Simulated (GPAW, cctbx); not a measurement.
# How far are the atoms of BiPd from free atoms?

Question: by how much does bonding change the X-ray structure factors of BiPd, how firmly does DFT give the change, and what does a routine refinement make of it?

The structure was built from the NiAs structure type, with a starting volume within about 10 % of a database entry's, and then relaxed; it need not be the stable form. All numbers below are calculated.

## Step 1: Find the equilibrium geometry

The density hangs on the geometry, so cell and atoms are relaxed first, with the symmetry held. The cutoff is set higher than for the density because stress converges slowly with plane waves.

Settings: GPAW 26.7.0, PBE, 570 eV, 5×5×3 k-points (along the axes of the calculation cell), Fermi–Dirac width 0.1 eV, BFGS to 0.03 eV/Å.

```text
cell
1.0
     4.104668453    0.000000000    0.000000000
    -2.052334226    3.554747154    0.000000000
     0.000000000    0.000000000    6.105247938
Bi Pd
2 2
Direct
0.000000000 0.000000000 0.000000000
0.000000000 0.000000000 0.500000000
0.333333333 0.666666667 0.250000000
0.666666667 0.333333333 0.750000000
```

```console
$ OMP_NUM_THREADS=1 mpirun -n 4 gpaw python run.py > gpaw.log
```

```text
BFGS:    0      -16.961539        2.518166
BFGS:    1      -17.068578        2.152206
BFGS:    2      -17.325533        0.842093
BFGS:    3      -17.362116        0.342582
...
BFGS:   12      -17.650232        0.151509
BFGS:   13      -17.651437        0.114576
BFGS:   14      -17.652985        0.017410
cell  3.5312 3.5312 8.3656  90.00 90.00 120.00
volume 90.339 A^3, largest force 0.000 eV/A, largest stress 0.12 GPa
```

The cell moved far, while the k-mesh and basis were chosen for the start, so the final shape may be somewhat biased.

After 14 steps the volume has changed by +1.4 % and the energy by -0.691 eV; the largest stress left is 0.12 GPa. It took 3.5 min on 4 cores of Arm Neoverse N1 (shared host), peak memory 1.1 GiB.

Relaxed structure: P6_3/mmc (no. 194), a = 3.5312 Å, b = 3.5312 Å, c = 8.3656 Å, α = 90.00°, β = 90.00°, γ = 120.00°.

| atom | mult. | x | y | z |
| --- | --- | --- | --- | --- |
| Bi1 | 2 | 0 | 0 | 0 |
| Pd1 | 2 | 1/3 | 2/3 | 1/4 |

## Step 2: Density and charge transfer

X-rays see the whole electron density, so the PAW density is rebuilt with its core regions. Subtracting spherical free atoms from the same code cancels the cores and leaves the deformation density Δρ, the part due to bonding.

Settings: PBE, 450 eV, 8×8×3 k-points (along the axes of the calculation cell), Fermi–Dirac width 0.1 eV; primitive cell of 4 atoms.

```console
$ OMP_NUM_THREADS=1 mpirun -n 4 gpaw python run.py > gpaw.log
```

```text
|iter:   1|       0s |  -20.440488 | +0.32 |       |
|iter:   2|       3s |  -19.224713 | -1.42 | -1.11 |
|iter:   3|       5s |  -17.651777 | -0.82 | -1.20 |
...
|iter:   8|      16s |  -17.601467c| -5.50 | -3.71 |
|iter:   9|      18s |  -17.601466c| -6.75 | -4.58c|
|iter:  10|      20s |  -17.601466c| -7.41c| -4.96c|
```

```text
grid (36, 36, 84)  electrons 258.000  moved by bonding 0.941 e
deformation density beyond 0.5 A of the nuclei: max 0.042, min -0.213 e/A^3
atom        x       y       z   Voronoi charge  moment
Bi1    0.0000  0.0000  0.0000     -0.011       0.00
Bi2    0.0000  0.0000  0.5000     -0.011       0.00
Pd3    0.3333  0.6667  0.2500      0.011       0.00
Pd4    0.6667  0.3333  0.7500      0.011       0.00
mean inner potential of superposed free atoms 22.636 V
total magnetic moment 0.000 muB
```

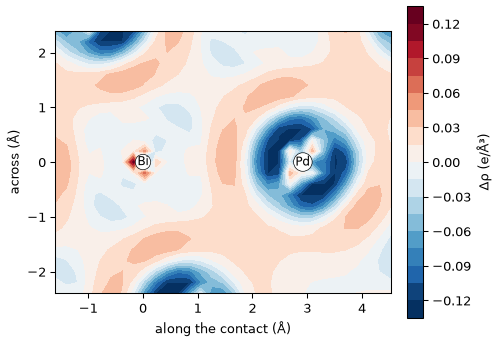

Deformation density in a plane through the shortest contact of the Bi atom at the origin; red gains electrons, blue loses them.

Hardly any net charge crosses the Voronoi midplanes, which need not mean no transfer: free-atom tails already reach into the neighbours' cells. Along the shortest contact from the Bi atom at the map's origin, Bi–Pd at 2.92 Å, Δρ is +0.04 e/Å³ at the midpoint: little piles up between the atoms, as is usual in a metallic crystal, which this run finds. Point values carry grid noise of about 0.01 e/Å³. The run needed 10 iterations, 31 s.

## Step 3: From the density to structure factors

The Fourier components of Δρ, added to those of the free atoms, give the static X-ray structure factors; the Mott–Bethe relation turns them into the Fourier components V of the potential that fast electrons feel.

```text
static structure factors of the conventional cell: F in electrons, V (Mott-Bethe) in volts
   h  k  l      d  |F| table  |F| free   |F| DFT   change   |V| free  |V| DFT  change %
   0  0  2  4.1828    69.488    69.609    69.761    0.152     3.898    3.763     -3.5
   1  0  0  3.0581   106.933   106.949   107.104    0.156     6.193    6.119     -1.2
   1  0  1  2.8722    67.336    67.196    66.834   -0.362     5.223    5.375      2.9
   1  0  2  2.4687   177.110   177.001   176.702   -0.299    10.822   10.915      0.9
   0  0  4  2.0914   203.946   203.856   203.352   -0.504    12.016   12.128      0.9
   1  0  3  2.0605    60.103    60.061    59.698   -0.362     4.225    4.303      1.8
   1  1  0  1.7656   192.178   192.148   191.973   -0.176    10.415   10.443      0.3
   1  0  4  1.7263    94.296    94.282    94.371    0.089     3.889    3.875     -0.3
   1  1  2  1.6266    61.457    61.436    61.597    0.161     1.687    1.665     -1.3
   2  0  0  1.5291    90.773    90.745    90.777    0.033     3.470    3.467     -0.1
   2  0  1  1.5041    51.816    51.839    51.744   -0.095     3.195    3.206      0.3
   1  0  5  1.4678    51.141    51.170    51.238    0.068     3.116    3.108     -0.2
   2  0  2  1.4361   147.176   147.172   147.240    0.067     6.784    6.777     -0.1
   0  0  6  1.3943    59.162    59.085    58.932   -0.153     1.471    1.486      1.0
```

The largest X-ray change is -0.50 e on 004, 0.2 % of |F|. For electrons V goes as (Z − F)/g², so a change of F counts against Z − F, which is small at low angle and wherever the atoms' terms cancel: |V| of 002 moves by -3.5 % (3.90 to 3.76 V) against +0.2 % in |F|. The last three rows still change by up to 0.15 e; the table stops while the angles are still low. The tabulated Hartree–Fock atoms differ from the free DFT atoms by up to 0.14 e, so the choice of reference atom matters too.

## Step 4: How cheap can the run be?

Cutoff and k-mesh: one is changed at a time, to find what the result needs.

| run | ΔF 004 (e) | ΔF 101 (e) | ΔF 103 (e) | q(Bi) (e) | moved (e) | time |
| --- | --- | --- | --- | --- | --- | --- |
| 450 eV 8×8×3 | -0.504 | -0.362 | -0.362 | -0.011 | 0.941 | 31 s |
| 250 eV 8×8×3 | -0.534 | -0.380 | -0.376 | -0.020 | 1.019 | 15 s |
| 350 eV 8×8×3 | -0.513 | -0.366 | -0.365 | -0.013 | 0.940 | 21 s |
| 750 eV 8×8×3 | -0.505 | -0.362 | -0.363 | -0.011 | 0.949 | 57 s |
| 450 eV 3×3×1 | -0.416 | -0.350 | -0.343 | -0.036 | 0.888 | 11 s |
| 450 eV 4×4×2 | -0.469 | -0.363 | -0.364 | -0.021 | 0.946 | 15 s |
| 450 eV 1×1×1 (unsound) | -1.320 | -0.339 | -0.636 | +0.491 | 1.883 | 9.5 s |

Within 0.01 e of the base on all three: 350 eV 8×8×3 and 750 eV 8×8×3. The largest error, 0.088 e, comes with 450 eV 3×3×1. The run marked unsound (k-mesh far too coarse) misses ΔF(004) by 0.816 e. Times are from shared hosts.

## Step 5: What a spherical-atom refinement makes of it

Routine crystallography fits spherical atoms. To see the bias, intensities are simulated from tabulated atoms plus the DFT change ΔF, so that bonding alone can misfit (5522 reflections of the full sphere, merged to the counts below, to 0.4 Å, 1.5 % proportional noise plus counting noise, assumed isotropic U as listed, Δρ smeared by the mean U) and refined with cctbx over different ranges.

| range | data | R1 | GooF | U Bi1 (true 0.0034) | U Pd1 (true 0.0043) | largest shift (Å) | Δρ max, min (e/Å³) |
| --- | --- | --- | --- | --- | --- | --- | --- |
| all data | 324 | 0.0027 | 0.94 | 0.0034 | 0.0043 | 0.0000 | 0.50, -0.34 |
| low resolution, d > 0.84 | 45 | 0.0028 | 1.12 | 0.0034 | 0.0043 | 0.0000 | 0.24, -0.21 |
| high order, d < 0.75 | 263 | 0.0026 | 0.91 | 0.0034 | 0.0043 | 0.0000 | 0.38, -0.40 |
| occupancies free, d > 0.7 | 70 | 0.0025 | 1.04 | 0.0034 | 0.0043 | 0.0000 | 0.26, -0.22 |

With all data GooF is 0.94, so at this noise the bonding hardly shows; the top residual peak, near noise level, lies 0.45 Å from Bi and 2.62 Å from Pd. No U is off by more than 3 s.u. at low resolution. Symmetry fixes every coordinate, so the shifts are zero by construction. With Bi1 held at 1 and the scale free, the other occupancies refine to Pd1 0.999(0.001), within three s.u. of full.

## Step 6: Answer

Bonding moves 0.94 e in the primitive cell of BiPd and changes the structure factors of the conventional cell in the table above by at most 0.50 e (004, 0.2 %), and among reflections above 2 % of the strongest by up to 0.6 % (103). The shortest bond, Bi–Pd, has Δρ = +0.04 e/Å³ at its midpoint, with no localised bond charge. Within 0.01 e of the base on all three: 350 eV 8×8×3 and 750 eV 8×8×3. The largest error, 0.088 e, comes with 450 eV 3×3×1. With all data GooF is 0.94, so at this noise the bonding hardly shows. Limits: static density, frozen cores, no spin–orbit coupling.

[Outputs are excerpts: Python notices, other lines and further rows are left out; steps that failed or that the build refused (PBEsol, TPSS) are not shown.]

[Logs are printed without paths, hosts, clocks, repeated set-up lines and the standing remarks that a program may print on its own settings, such as how far it seeks lower states.]
